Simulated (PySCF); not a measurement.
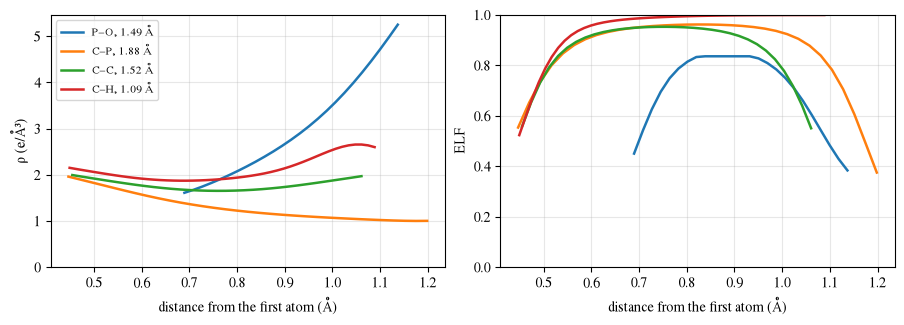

Figure 1: C$_{6}$H$_{14}$O$_{2}$P (charge −1). Electron density and ELF along straight lines between neighbouring atoms. The curves leave out the atomic cores.

Geometry: GFN2-xTB.

These are results of PBE0/pcSseg-1, SCF density, gas phase, non-relativistic (PySCF 2.14.0), not measurements.

The calculation's input:

```
{"job": {"kind": "nmr", "xc": "PBE0", "basis": "pcSseg-1"}, "charge": -1, "multiplicity": 1}
C     -3.593095    -0.082744     0.445969
C     -2.311096     0.576566    -0.051730
C     -1.051772    -0.133281     0.403045
P      0.362653     0.789629    -0.422738
O      0.325709     2.216045     0.010054
O      0.357327     0.479793    -1.881371
C      1.843208    -0.055162     0.384147
C      3.044065     0.661507    -0.204617
C      1.881240    -1.540716     0.079176
H     -3.605513    -0.119390     1.535449
H     -3.666507    -1.103570     0.071241
H     -4.471556     0.469510     0.111457
H     -2.260555     1.611734     0.293349
H     -2.301308     0.603050    -1.144813
H     -0.954810    -0.100532     1.490699
H     -1.064008    -1.174490     0.076950
H      1.810063     0.113489     1.466418
H      3.037624     0.525640    -1.285411
H      3.992327     0.293678     0.199684
H      2.955264     1.727731    -0.004340
H      1.689048    -1.682622    -0.982655
H      1.119719    -2.078038     0.642827
H      2.857222    -1.970843     0.323164
```

Command:

```sh
OMP_NUM_THREADS=1 python probes_run.py task.json out
```

What kind of bonding do the profiles show?

P–O (1.49 Å): ρ is about 1.8 e/Å³ halfway; the ELF peaks at about 0.85 between the atoms: a polar covalent bond.
C–P (1.88 Å): ρ is about 1.1 e/Å³ halfway; the ELF peaks at about 0.95 between the atoms: a covalent bond.
C–C (1.52 Å): ρ at the midpoint is about 1.7 e/Å³; the ELF peaks at about 0.95 between the atoms; a covalent bond.
C–H (1.09 Å): the density is about 2 e/Å³ at the midpoint; the ELF climbs to about 1 towards the hydrogen, as it does in any bond to H (an ordinary covalent bond to hydrogen).

Timing: the PBE0/pcSseg-1 NMR shielding run behind this (23 atoms in its input) needed 2.9 min (wall time) on one thread (processor not recorded).
